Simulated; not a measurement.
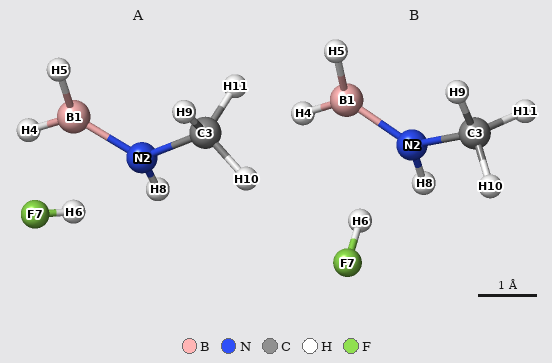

Two geometries of CH7BFN (started from a transition state, displaced along its imaginary mode), drawn at one scale. One is the start of a relaxation, the other its converged end. Style: ball-and-stick. Shown from a free direction.

Level of theory: RKS PBE0-D4/def2-TZVP. Settings: force threshold 0.005 eV/Å; at most 200 steps.

**Which geometry has the lower energy?**

Structure B is the relaxed one. Over 12 accepted moves (14 points after the start) the energy falls by 265.7 kJ/mol. Largest force component: 23 eV/Å at the start, 0.0036 eV/Å at the end. The line search rejected the trial steps at points 9, 12 of the run, counted from 0. The largest move after the best rigid fit is that of F7, 1.11 Å. Largest moves by element: F 1.11 Å, H 0.66 Å, B 0.32 Å, N 0.26 Å, C 0.12 Å. Some distances before and after: H6–F7 0.718 → 0.936 Å, B1–H5 1.207 → 1.195 Å, B1–H4 1.205 → 1.195 Å, N2–C3 1.448 → 1.454 Å. Bond angles that change, for instance: B1–N2–C3 122.5° → 126.4°, H4–B1–H5 119.9° → 122.9°. Among other motions, groups turn about N2–C3 by about 20°. Cost: 54 s on 4 threads of Intel Xeon @ 2.50GHz (shared host).
